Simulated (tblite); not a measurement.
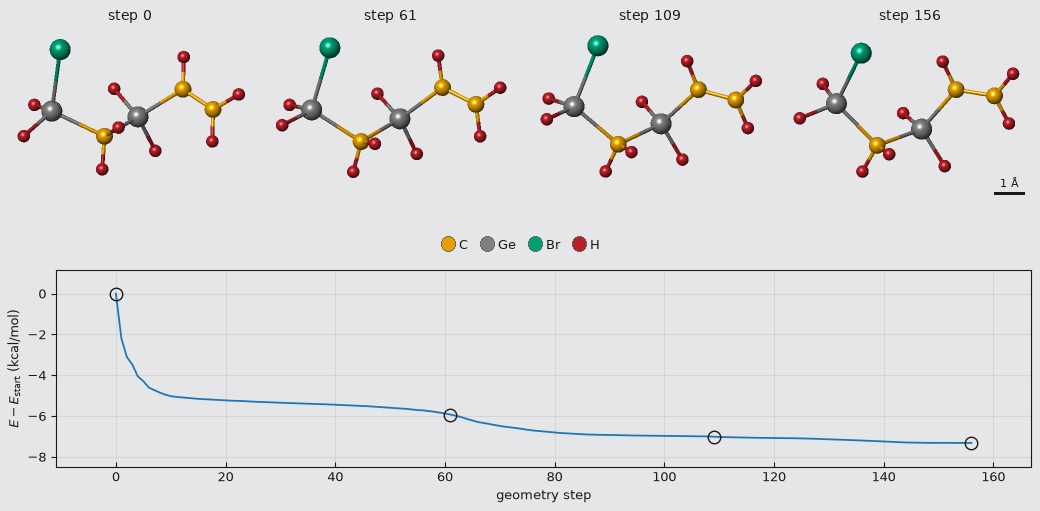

Frames of a relaxation of C₃H₉BrGe₂, marked on the history of the run. The picture is a ball-and-stick view, seen at a tilt.

Level of theory: GFN2-xTB geometry optimisation, gas phase (tblite). 

What happens along the run?

Answer. An H atom moves most after the best rigid fit: 0.98 Å. Largest moves by element: H 0.98 Å, Br 0.78 Å, C 0.49 Å, Ge 0.43 Å. Among the contacts that change: C–Ge 1.919 → 1.987 Å, Br–Ge 2.325 → 2.272 Å, Ge–H 1.555 → 1.509 Å, C–Ge 1.913 → 1.947 Å. Bond angles that change, for instance: C–Ge–H 113.0° → 107.9°, Ge–C–H 104.5° → 109.4°, C–Ge–H 106.1° → 111.0°. Among other motions, groups turn about C–Ge by about 45°, C–Ge by about 45°. The energy falls by 7.32 kcal/mol in 156 geometry steps. The run took 1.1 s on 1 thread of Arm Neoverse V2 (shared host). From step 0 to 61: an H atom moves most (0.56 Å), energy −5.92 kcal/mol. From step 61 to 109: an H atom moves most (0.56 Å), energy −1.09 kcal/mol. From step 109 to 156: the Br atom moves most (0.75 Å), energy −0.31 kcal/mol.

```csv
step,"E − E(0), kcal/mol"
0,0.00
1,-2.20
2,-3.10
3,-3.48
4,-4.06
5,-4.29
6,-4.60
7,-4.73
8,-4.85
9,-4.95
10,-5.02
18,-5.20
25,-5.29
33,-5.37
41,-5.46
48,-5.56
56,-5.72
64,-6.14
71,-6.52
79,-6.78
87,-6.91
95,-6.95
102,-6.97
110,-7.02
118,-7.07
125,-7.09
133,-7.16
141,-7.26
148,-7.31
156,-7.32
```
